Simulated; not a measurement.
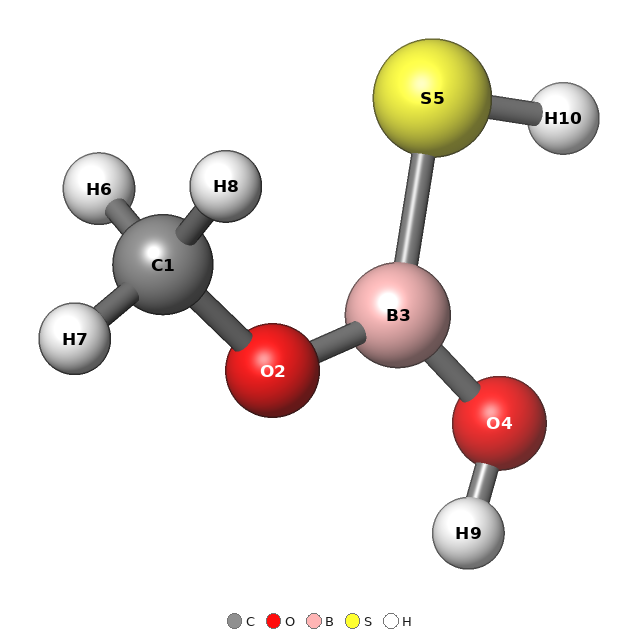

The atoms are numbered. The geometry was computed by an optimisation with PBE0-D4/def2-TZVP. No frequency run is at hand to confirm it as a minimum.

What are the angles O2–C1–H7, O2–C1–H6, C1–O2–B3, O2–B3–O4, O2–B3–S5, O4–B3–S5, B3–O4–H9, B3–S5–H10?

```tsv
angle	degrees
O2–C1–H7	107.7
O2–C1–H6	111.1
C1–O2–B3	122.2
O2–B3–O4	119.4
O2–B3–S5	121.2
O4–B3–S5	119.4
B3–O4–H9	111.4
B3–S5–H10	94.3
```

Timing: the PBE0-D4/def2-TZVP relaxation behind this (10 atoms in its input) took 31 s of wall time on one NVIDIA H100 GPU, with 2 threads of AMD EPYC 7R13. The host and GPU were shared, and the program was a development build.
